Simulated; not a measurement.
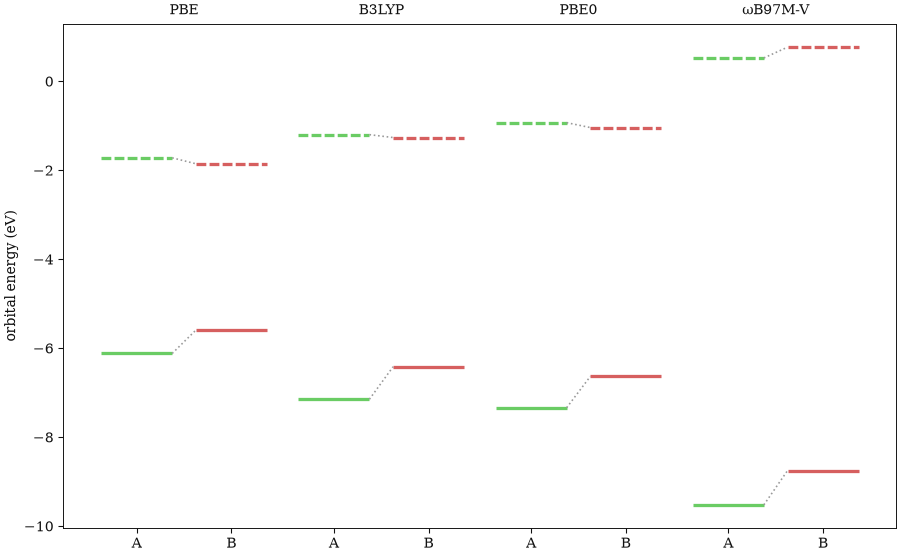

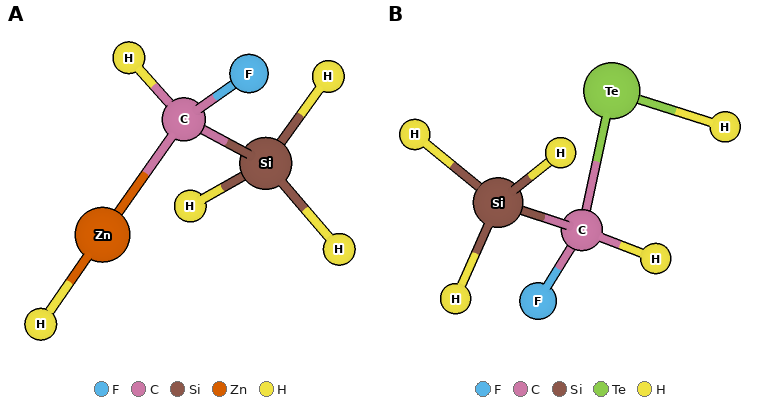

One change: A, CH₅FSiZn (SMILES F[C@@H]([SiH3])[ZnH]), becomes B, CH₅FSiTe (SMILES F[C@H]([SiH3])[TeH]). ZnH on C is replaced by TeH. HOMO (solid) and LUMO (dashed) computed in def2-TZVPP at PBE0-D4/def2-TZVP geometries, both minima by their frequencies, gas phase. Empty levels above zero depend strongly on the basis.

> What does the change do to HOMO and LUMO?

PBE: the HOMO rises by 0.53 eV, the LUMO falls by 0.13 eV, and the separation goes from 4.40 to 3.74 eV. B3LYP: the HOMO rises by 0.73 eV, the LUMO falls by 0.06 eV, and the separation goes from 5.95 to 5.15 eV. PBE0: the HOMO rises by 0.70 eV, the LUMO falls by 0.11 eV, and the separation goes from 6.41 to 5.60 eV. ωB97M-V: the HOMO rises by 0.77 eV, the LUMO rises by 0.24 eV, and the separation goes from 10.05 to 9.52 eV.

> Do the functionals agree on the effect?

Not on every direction; the HOMO shift lies between 0.53 and 0.77 eV and the LUMO shift between −0.13 and 0.24 eV, while the separations themselves differ by up to 5.8 eV between functionals.

Known limits of this run: core potentials past krypton; spin-orbit coupling is left out, and with Te it can shift these values.
